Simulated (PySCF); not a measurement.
# Core-level calculation of BF$_{4}$ (charge −1)

System: BF$_{4}$, charge −1, SMILES F[B-](F)(F)F.
Method: delta-SCF UKS PBE, pcX-2 on the ionised atom (unc-x2c-TZVPall on a metal), pcseg-1 elsewhere, spin-free X2C (PySCF 2.14.0).

Figures and captions count atoms from 1; the log counts them from 0 in places.

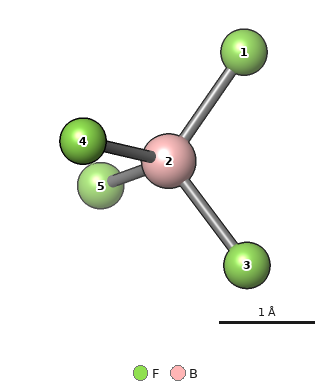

Fig. 1: The input geometry (ball-and-stick view, seen at a tilt; atoms are numbered from 1 in the order of the input).

Input
```
{"job": {"kind": "xps", "xc": "PBE", "metal_2p": true}, "charge": -1, "multiplicity": 1}
F      0.879585     0.554605    -0.944859
B     -0.000046     0.000058    -0.000194
F     -0.842472    -0.929360    -0.633320
F      0.739167    -0.646496     1.004481
F     -0.776223     1.021154     0.573663
```

The first line tells a small driver script what to run in PySCF; the rest is the geometry in Å.

Machine: 4 threads of Arm Neoverse V2, 24 GiB of memory available, shared host.

What the program printed
```
ground state, core basis on atom 0 (F), 101 functions
  cycle   1  E = -424.31555190  |g| = 9.13e-01
  cycle   2  E = -424.08016285  |g| = 1.58e+00
  cycle   3  E = -424.44225805  |g| = 7.24e-02
  cycle   4  E = -424.44292267  |g| = 3.79e-02
  cycle   5  E = -424.44310754  |g| = 9.22e-03
  cycle   6  E = -424.44312341  |g| = 9.25e-04
  cycle   7  E = -424.44312329  |g| = 8.68e-05
  E(ground) = -424.44336588 Eh
hole in F 1s of atom 0
  cycle   1  E = -398.38234375  |g| = 2.61e+00
  cycle   2  E = -398.20264741  |g| = 2.32e+00
  cycle   3  E = -399.20720745  |g| = 4.49e-01
  cycle   4  E = -399.21965695  |g| = 3.72e-01
  cycle   5  E = -399.26290657  |g| = 1.87e-02
  cycle   6  E = -399.26300525  |g| = 4.31e-03
  cycle   7  E = -399.26301232  |g| = 6.72e-04
  cycle   8  E = -399.26301237  |g| = 8.70e-05
  E(ion) = -399.26311799 Eh   <S^2> = 0.7539   hole on atom = 1.000   binding energy = 685.189 eV
ground state, core basis on atom 1 (B), 101 functions
  cycle   1  E = -424.40141010  |g| = 6.95e-02
  cycle   2  E = -424.40101701  |g| = 6.71e-02
  cycle   3  E = -424.40164718  |g| = 2.48e-02
  cycle   4  E = -424.40173712  |g| = 5.30e-03
  cycle   5  E = -424.40174136  |g| = 1.60e-03
  cycle   6  E = -424.40174456  |g| = 1.75e-04
  E(ground) = -424.40109157 Eh
hole in B 1s of atom 1
  cycle   1  E = -416.94545185  |g| = 1.18e+00
  cycle   2  E = -416.29692975  |g| = 1.74e+00
  cycle   3  E = -417.22833186  |g| = 4.87e-01
  cycle   4  E = -417.29699058  |g| = 1.57e-01
  cycle   5  E = -417.30437773  |g| = 1.63e-02
  cycle   6  E = -417.30447340  |g| = 2.05e-03
  cycle   7  E = -417.30447532  |g| = 4.32e-04
  E(ion) = -417.30388530 Eh   <S^2> = 0.7591   hole on atom = 1.000   binding energy = 193.125 eV
```

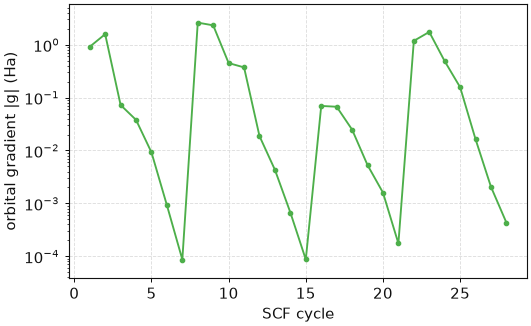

Fig. 2: Convergence of the self-consistent field: orbital gradient |g| against the SCF cycle. All cycles printed in the log are drawn one after another.

Results in brief

| quantity | value |
| --- | --- |
| outcome | converged |
| wall time | 2 s (CPU time 2.7 s) |
| peak memory | 0.55 GiB |
